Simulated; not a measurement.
# Honeycomb SiC monolayer in a perpendicular field

What dipole does a perpendicular field induce in the honeycomb SiC monolayer, and does the gap follow? A positive field points along +c.

Method: plane-wave DFT, PBE-D3(BJ), built-in PAW.

## Step 1: Set-up

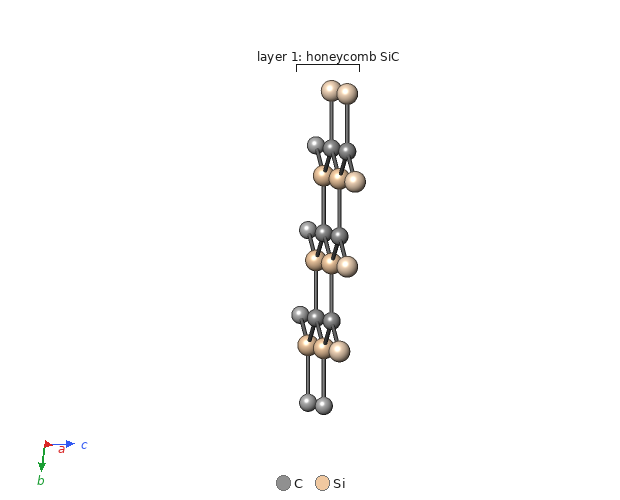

The starting structure, seen from the side, with the c axis across the page (carbon grey, silicon light orange). 2×3×1 cells are drawn. Some periodic images of atoms are drawn too.

The cell holds 2 atoms: 1 C and 1 Si. Its edges and angles: a = 3.100 Å, b = 3.100 Å, c = 31.000 Å, α = 90.0°, β = 90.0°, γ = 120.0°. Vacuum lies along c.

## Step 2: Relaxing the slab

The starting cell is a guess, so the in-plane lattice and the atoms are relaxed first, with the slab cut off from its images along the normal.

Contents of input.yaml:

```yaml
crystal:
  lattice:
    - [3.1, 0.0, 0.0]
    - [-1.55, 2.6846787517, 0.0]
    - [0.0, 0.0, 31.0]
  atoms:
    - { symbol: C, position: [0.6666666667, 0.3333333333, 0.5] }
    - { symbol: Si, position: [0.3333333333, 0.6666666667, 0.5] }
  periodic: [true, true, false]
kpoints:
  mp_grid: { grid: [12, 12, 1] }
hamiltonian:
  xc: pbe
  dispersion: d3bj
scf:
  occupations: { method: fermi_dirac, width: 0.05 }
  convergence: { dr2_threshold: 1.0e-09 }
relax:
  f_tol: 0.004
  max_steps: 90
  cell: {}
output:
  write_potential: true
  write_density: true
  volumetric_format: npy
```

Command:

```console
> dft run input.yaml --threads 2 --pin off --max-ram 3072MiB --backend cpu --events-out ev --progress --plain --runs-dir out
```

Numbers of over 12 decimals in the logs are rounded to 6 here.

The program printed:

```text
Warning: relax.cell: scf.convergence.dr2_threshold = 1e-9 eV is looser than the 2e-10 eV advised for a relaxation that steers and ends on the stress (1e-10 eV for each atom of the cell: 2). What an SCF threshold leaves in a stress goes as its square root, and in the free energy as the threshold itself, and one threshold admits the most on a small cell: [figures from the program's tests cut] Set scf.convergence.dr2_threshold to 2e-10 eV or tighter. The threshold is an SCF's pass mark: one that does not reach it within its budget of iterations ends unconverged, or closes short of it on a stop that the run arms, and scf.convergence.dr2_threshold's page says what that costs each kind of run
Engine: dft, aarch64-unknown-linux-gnu
Pseudopotentials: kind: paw
Pseudopotential: C, paw, valence charge 4, recommended cutoff 420 eV (normal), C.paw
Pseudopotential: Si, paw, valence charge 4, recommended cutoff 420 eV (normal), Si.paw
Functional definition: PBE
  parameter kappa = 0.804
  parameter beta = 0.066725
  exchange = pbe_x(kappa = kappa, mu = beta*pi^2/3)
  correlation = pbe_c(beta = beta)
Crystal: 2 atoms, lattice volume = 257.998 Å³
Basis set: ecut = 420 eV, 4999 PW (Γ), exchange–correlation on 48×48×432 points (8 copies of the dense FFT grid, shifted against one another)
Bands: 8, of which v1, the nominal top of the filled ones, is band 4 counted from 1 (3 counted from 0)
Symmetry: 12 space group operations
Space group: P-6m2 (ITA 187), of the structure as read, at distance tolerance 6.4e-5 Å
k-points: 19 of 144 (time reversal used)
Non-local potential: C, projectors of the file, l = 0: 2, l = 1: 2, l = 2: 1
Non-local potential: Si, projectors of the file, l = 0: 2, l = 1: 2, l = 2: 2
PAW form: soft (Blöchl's): semilocal exchange-correlation on the pseudo side does not see the compensation charge
PAW one-centre angular grid: C, 110 points (default); XC on 64 Gauss nodes
PAW one-centre angular grid: Si, 110 points (default); XC on 64 Gauss nodes
Initial density: superposition of atomic densities (neutral atoms: chi_scale 0, normalization atom), corrected by the library's trained network
Initial wavefunctions: pseudopotential atomic-orbital guess
Functional: x = pbe(κ = 0.804, μ = 0.219515), c = pbe(β = 0.066725)
SCF iter   1: F=—  HF=-886.394463 eV  |F-HF|=—  |Δ(HF+E_count)|=         —  Δρ=9.68e-4  dr2=2.40e-3  ethr=1.77e-3  ⟨swp⟩=9.9  Hψ=1910  notcnv=0
preconditioner: auto → none  [insulator: Δε(μ)=2.531 eV  Ē_g=11.337 eV  σ=0.050 eV  W_gap=1.00  n_scr=14 (ndim 8)  ℏωp=6.5 eV  f_vac=0.833  D(μ)=0.00/eV (n_scr^D=0)  ε∞_Penn≈1.3]
SCF iter   2: F=—  HF=-886.395308 eV  |F-HF|=—  |Δ(HF+E_count)|=   8.46e-4  Δρ=4.47e-4  dr2=5.79e-4  ethr=3.00e-5  ⟨swp⟩=3.2  Hψ=503  notcnv=0
SCF iter   3: F=—  HF=-886.395814 eV  |F-HF|=—  |Δ(HF+E_count)|=   5.05e-4  Δρ=3.23e-4  dr2=3.10e-4  ethr=7.24e-6  ⟨swp⟩=2.4  Hψ=305  notcnv=0
SCF iter   4: F=—  HF=-886.395790 eV  |F-HF|=—  |Δ(HF+E_count)|=   2.42e-5  Δρ=6.49e-5  dr2=7.90e-6  ethr=3.87e-6  ⟨swp⟩=3.4  Hψ=333  notcnv=0
SCF iter   5: F=—  HF=-886.395837 eV  |F-HF|=—  |Δ(HF+E_count)|=   4.74e-5  Δρ=1.63e-5  dr2=5.44e-7  ethr=9.88e-8  ⟨swp⟩=2.5  Hψ=286  notcnv=0
SCF iter   6: F=—  HF=-886.395859 eV  |F-HF|=—  |Δ(HF+E_count)|=   2.18e-5  Δρ=2.22e-6  dr2=1.38e-8  ethr=6.80e-9  ⟨swp⟩=3.0  Hψ=282  notcnv=0
SCF iter   7: F=—  HF=-886.395859 eV  |F-HF|=—  |Δ(HF+E_count)|=   1.49e-8  Δρ=5.38e-7  dr2=1.09e-9  ethr=1.72e-10  ⟨swp⟩=2.9  Hψ=265  notcnv=0
SCF iter   8: F=-886.395859 eV  HF=-886.395859 eV  |F-HF|=1.46e-11  |Δ(HF+E_count)|=   1.04e-9  Δρ=8.90e-8  dr2=3.17e-11  ethr=1.25e-11  ⟨swp⟩=10.3  Hψ=901  notcnv=0
SCF 1 converged in 8 iterations: F = -886.395859 eV  dr2 = 3.17e-11
  greatest PAW one-centre occupation: 0.651 electrons in one spin orbital (limit 2), on the C atom at site 0 (counted from 0), in its partial waves of l = 0
relax step   1: F+E_penalty+E_count = -886.39585887 eV  Δ(F+E_penalty+E_count) = +0.000e0 eV  max|allowed force component| = 4.441e-16 eV/Å  Δτ_max = 0.0000 Å  P = -0.641 N/m  Ω = 257.998 Å³  fix = [c, alpha, beta]  reactions: c -0.000 N/m  (8 SCF iters, accepted)
Crystal: 2 atoms, lattice volume = 257.340 Å³
Basis set: ecut = 420 eV, 4975 PW (Γ), exchange–correlation on 48×48×432 points (8 copies of the dense FFT grid, shifted against one another)
Initial density: handed on by an earlier stage of this run
Initial wavefunctions: those handed on with the density
iter 1 solved again at ethr=4.09e-6 eV; its pass at ethr=3.10e-3 eV (dr2=3.27e-4 eV) is discarded
SCF iter   1: F=—  HF=-886.396657 eV  |F-HF|=—  |Δ(HF+E_count)|=         —  Δρ=2.92e-4  dr2=3.27e-4  ethr=4.09e-6  ⟨swp⟩=1.6  Hψ=1226  notcnv=0
preconditioner: auto → none  [insulator: Δε(μ)=2.557 eV  Ē_g=11.353 eV  σ=0.050 eV  W_gap=1.00  n_scr=14 (ndim 8)  ℏωp=6.5 eV  f_vac=0.832  D(μ)=0.00/eV (n_scr^D=0)  ε∞_Penn≈1.3]
SCF iter   2: F=—  HF=-886.396569 eV  |F-HF|=—  |Δ(HF+E_count)|=   8.88e-5  Δρ=1.32e-4  dr2=4.56e-5  ethr=4.09e-6  ⟨swp⟩=2.1  Hψ=242  notcnv=0
SCF iter   3: F=—  HF=-886.396588 eV  |F-HF|=—  |Δ(HF+E_count)|=   1.95e-5  Δρ=2.95e-5  dr2=1.62e-6  ethr=5.71e-7  ⟨swp⟩=2.8  Hψ=261  notcnv=0
SCF iter   4: F=—  HF=-886.396584 eV  |F-HF|=—  |Δ(HF+E_count)|=   4.16e-6  Δρ=5.96e-6  dr2=4.39e-8  ethr=2.02e-8  ⟨swp⟩=2.8  Hψ=261  notcnv=0
SCF iter   5: F=—  HF=-886.396605 eV  |F-HF|=—  |Δ(HF+E_count)|=   2.13e-5  Δρ=1.30e-6  dr2=5.63e-9  ethr=5.48e-10  ⟨swp⟩=3.1  Hψ=279  notcnv=0
SCF iter   6: F=-886.396605 eV  HF=-886.396605 eV  |F-HF|=4.73e-11  |Δ(HF+E_count)|=   1.21e-9  Δρ=1.87e-7  dr2=9.49e-11  ethr=1.25e-11  ⟨swp⟩=10.9  Hψ=936  notcnv=0
SCF 2 converged in 6 iterations: F = -886.396605 eV  dr2 = 9.49e-11
  greatest PAW one-centre occupation: 0.652 electrons in one spin orbital (limit 2), on the C atom at site 0 (counted from 0), in its partial waves of l = 0
relax step   2: F+E_penalty+E_count = -886.39660522 eV  Δ(F+E_penalty+E_count) = -7.463e-4 eV  max|allowed force component| = 2.776e-16 eV/Å  Δτ_max = 0.0000 Å  P = -0.352 N/m  Ω = 257.340 Å³  energy of the carried Pulay correction = +8.855e-5 eV  fix = [c, alpha, beta]  reactions: c -0.000 N/m  (6 SCF iters, accepted)
Crystal: 2 atoms, lattice volume = 256.542 Å³
iter 1 solved again at ethr=6.06e-6 eV; its pass at ethr=3.10e-3 eV (dr2=4.85e-4 eV) is discarded
SCF iter   1: F=—  HF=-886.397092 eV  |F-HF|=—  |Δ(HF+E_count)|=         —  Δρ=3.56e-4  dr2=4.84e-4  ethr=6.06e-6  ⟨swp⟩=1.6  Hψ=1231  notcnv=0
preconditioner: auto → none  [insulator: Δε(μ)=2.569 eV  Ē_g=11.374 eV  σ=0.050 eV  W_gap=1.00  n_scr=14 (ndim 8)  ℏωp=6.6 eV  f_vac=0.832  D(μ)=0.00/eV (n_scr^D=0)  ε∞_Penn≈1.3]
SCF iter   2: F=—  HF=-886.396959 eV  |F-HF|=—  |Δ(HF+E_count)|=   1.33e-4  Δρ=1.61e-4  dr2=6.66e-5  ethr=6.05e-6  ⟨swp⟩=2.1  Hψ=255  notcnv=0
SCF iter   3: F=—  HF=-886.396971 eV  |F-HF|=—  |Δ(HF+E_count)|=   1.24e-5  Δρ=3.61e-5  dr2=2.44e-6  ethr=8.33e-7  ⟨swp⟩=2.8  Hψ=268  notcnv=0
SCF iter   4: F=—  HF=-886.396971 eV  |F-HF|=—  |Δ(HF+E_count)|=   4.43e-8  Δρ=7.62e-6  dr2=7.40e-8  ethr=3.05e-8  ⟨swp⟩=2.6  Hψ=252  notcnv=0
SCF iter   5: F=—  HF=-886.396993 eV  |F-HF|=—  |Δ(HF+E_count)|=   2.18e-5  Δρ=1.63e-6  dr2=8.80e-9  ethr=9.25e-10  ⟨swp⟩=3.1  Hψ=276  notcnv=0
SCF iter   6: F=-886.396993 eV  HF=-886.396993 eV  |F-HF|=9.92e-11  |Δ(HF+E_count)|=   1.83e-9  Δρ=2.58e-7  dr2=1.87e-10  ethr=1.25e-11  ⟨swp⟩=9.5  Hψ=1117  notcnv=0
SCF 3 converged in 6 iterations: F = -886.396993 eV  dr2 = 1.87e-10
relax step   3: F+E_penalty+E_count = -886.39699269 eV  Δ(F+E_penalty+E_count) = -3.875e-4 eV  max|allowed force component| = 2.498e-16 eV/Å  Δτ_max = 0.0000 Å  P = +0.005 N/m  Ω = 256.542 Å³  energy of the carried Pulay correction = +1.963e-4 eV  fix = [c, alpha, beta]  reactions: c +0.000 N/m  (6 SCF iters, accepted)
Initial wavefunctions: pseudopotential atomic-orbital guess (no wavefunctions were taken with the density)
iter 1 solved again at ethr=1.72e-6 eV; its pass at ethr=3.10e-3 eV (dr2=1.38e-4 eV) is discarded
SCF iter   1: F=—  HF=-886.396754 eV  |F-HF|=—  |Δ(HF+E_count)|=         —  Δρ=7.43e-6  dr2=2.84e-8  ethr=1.72e-6  ⟨swp⟩=4.6  Hψ=2515  notcnv=0
eigensolver tolerance schedule: the retry pair's looser diagonalisation over-reported the residual by 4858.88 of it (diagonalisation noise at an unbounded share of the residual, at the tolerance the schedule requests for it); recorded, not acted on — ethr = c·dr2/N_el stays at c = 1.0e-1
preconditioner: auto → none  [insulator: Δε(μ)=2.555 eV  Ē_g=11.355 eV  σ=0.050 eV  W_gap=1.00  n_scr=14 (ndim 8)  ℏωp=6.6 eV  f_vac=0.832  D(μ)=0.00/eV (n_scr^D=0)  ε∞_Penn≈1.3]
SCF iter   2: F=—  HF=-886.396803 eV  |F-HF|=—  |Δ(HF+E_count)|=   4.97e-5  Δρ=4.05e-6  dr2=1.45e-8  ethr=3.55e-10  ⟨swp⟩=4.8  Hψ=394  notcnv=0
SCF iter   3: F=—  HF=-886.396803 eV  |F-HF|=—  |Δ(HF+E_count)|=   7.18e-9  Δρ=2.40e-6  dr2=1.83e-9  ethr=1.81e-10  ⟨swp⟩=2.7  Hψ=239  notcnv=0
SCF iter   4: F=-886.396803 eV  HF=-886.396803 eV  |F-HF|=9.04e-11  |Δ(HF+E_count)|=   6.84e-9  Δρ=4.05e-7  dr2=1.48e-10  ethr=1.25e-11  ⟨swp⟩=15.3  Hψ=1377  notcnv=0
SCF 4 converged in 4 iterations: F = -886.396803 eV  dr2 = 1.48e-10
relax step   4: F+E_penalty+E_count = -886.39680343 eV  Δ(F+E_penalty+E_count) = +1.893e-4 eV  max|allowed force component| = 2.868e-16 eV/Å  Δτ_max = 0.0000 Å  P = +0.000 N/m  Ω = 256.542 Å³  fix = [c, alpha, beta]  reactions: c +0.000 N/m  stress off target by 3.51e-4 N/m on what of the cell is left free  SCF on the basis re-selected at this cell (its energy is not comparable with the rows above)  (4 SCF iters)
basis re-selected at this cell: Δ(F+E_penalty+E_count) = +1.893e-4 eV, ΔP = -0.005 N/m vs the last step (what re-selecting the basis moved, of the pressure what is left beyond the Pulay correction that the steps carried, after the strain that the cell walked since its last selection, with what the two solves' SCF thresholds leave and, on support functions, any second-order correction that the steps lacked; it is no m [...]
WARN: The input density's exchange-correlation potential varies sharply where the density is thin. Do not read a vacuum level from v_tot or v_xc, or from such a field of the output density. On a cell that repeats whose density bears no net charge and no dipole along the vacuum's axis use v_es (v_loc + v_h of the components); under efield.dipole_correction with no amplitude use v_es + v_field, which holds any external [...]
SCF converged after 4 iterations
Free energy (F): -886.396803 eV
Harris-Foulkes:  -886.396803 eV  (|F-HF|=9.04e-11)
Internal energy: -886.396803 eV  (E = F + TS)
E sigma→0 (E₀):  -886.396803 eV
Fermi energy:    -3.776952 eV
--- Per-component energies (eV) ---
  E_band       = -85.114727
  E_kinetic    = 131.660880
  E_local      = -5120.934461  (includes V_loc(G=0)·N_el)
  E_nonlocal   = 52.755181
  E_hartree    = 2483.524182
  E_xc         = -103.488037
  E_vxc        = -106.498721  (∫ρ·V_xc dr)
  E_paw        = -612.054510  (= ΣΔE_a)
  E_vpaw       = -9.146202  (= ΣTr[D̂ρ^β])
  E_aug_tail   = 0.000015  (compensation charges beyond the density's cutoff)
  E_ewald      = 2282.383964
  E_disp       = -0.244015  (pairwise vdW)
  E_smearing   = -0.000000  (= −TS)
  E_closure    = -0.000000  (closes the sum)
  Σ components = -886.396803   (vs F -886.396803, Δ=0.00e0)
--- Forces (eV/Å), atoms counted from 1 ---
  atom   1  C      0.00000000     0.00000000    -0.00000000
  atom   2  Si     0.00000000    -0.00000000    -0.00000000
  max |Σ_I F_I| component: 1.67e-16 eV/Å
--- 2D stress c σ (N/m, compression-positive) ---
        0.000351      -0.000000      -0.000000
       -0.000000       0.000351      -0.000000
       -0.000000      -0.000000       0.000000
  P = ½ c Tr σ = 0.0004 N/m
--- Band table (eV; the first three rows and the last of 19) ---
  k-point 0: bands = ["-18.7339", "-8.8029", "-6.3540", "-6.3540", "-1.9576 (-1.9576°)", "-0.3295 (-0.3308°)", "0.1223", "0.3485"]
  k-point 1: bands = ["-18.6193", "-8.6829", "-6.8551", "-6.4900", "-1.7686 (-1.7686°)", "-0.1975 (-0.1985°)", "0.2750", "0.4890"]
  k-point 2: bands = ["-18.2794", "-8.3266", "-8.0579", "-6.8269", "-1.3290 (-1.3290°)", "0.1738 (0.1732°)", "0.6707", "0.8996"]
  k-point 18: bands = ["-15.1782", "-12.2930", "-10.6938", "-5.0282", "-2.4527", "1.8920", "2.2246", "3.8016"]
  ° read free of the cell's end (the report's vacuum.weakly_bound_levels)
--- Relaxed structure (3 steps of the walk, 3 accepted, 1 SCFs on fresh bases) ---
  F+E_penalty+E_count = -886.39680343 eV   max|allowed force component| = 2.868e-16 eV/Å   (the final SCF, on the basis selected at the relaxed cell)
  cell:  # Å, volume = 256.5417 Å³
    - [3.091240, 0.0, 0]
    - [-1.545620, 2.677093, 0]
    - [0, 0, 31.0]
  atoms:
    - { symbol: C, position: [0.666667, 0.333333, 0.5] }
    - { symbol: Si, position: [0.333333, 0.666667, 0.5] }
```

Wall time 11 s (2 threads of Arm Neoverse V1, shared host); peak memory 0.43 GiB.

The steps of the relaxation:

| step | energy less that of the first step (eV) | largest force component (eV/Å) | volume (Å³) |
| --- | --- | --- | --- |
| 1 | 0.0000 | 0.0000 | 258.00 |
| 2 | -0.0007 | 0.0000 | 257.34 |
| 3 | -0.0011 | 0.0000 | 256.54 |
| 4* | -0.0009 | 0.0000 | 256.54 |

Relaxation steps marked * repeat the geometry before them on a plane-wave basis chosen anew for their cell, so energy and pressure can jump there.

Forces are held to the 12 operations that the run works with; a distortion that breaks them can't arise in this run.

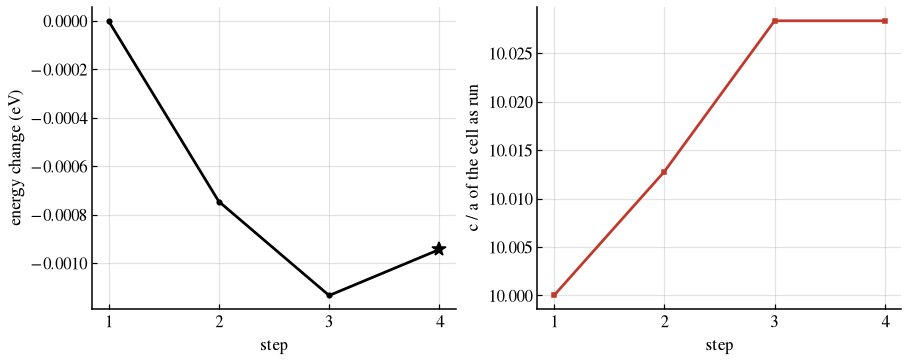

Energy and cell shape along the relaxation. Stars mark steps on a basis chosen anew.

| cell as run | before | after | change |
| --- | --- | --- | --- |
| a (Å) | 3.100 | 3.091 | -0.3 % |
| b (Å) | 3.100 | 3.091 | -0.3 % |

Final coordinates:

```xyz
2
Lattice="3.0912 0.0000 0.0000 -1.5456 2.6771 0.0000 0.0000 0.0000 31.0000" Properties=species:S:1:pos:R:3
C     1.5456    0.8924   15.5000
Si    0.0000    1.7847   15.5000
```

This step gave:

| Property | Result |
| --- | --- |
| gap on the k-mesh | 2.555 eV |

The lattice constant a goes from 3.100 to 3.091 Å.

[end of part 1 of 2]

[Logs are printed without paths, hosts, clocks, repeated set-up lines and the standing remarks that a program may print on its own settings, such as how far it seeks lower states.]

[Hosts, paths, dates, database ids (printed as entryN), source tags and the programs' standing remarks are cut or masked in the printed files.]

[Maps of the electrostatic potential energy from the program leave out the sawtooth potential of an applied field or a dipole correction, so their vacuum need not be flat; planar profiles and work functions include it.]
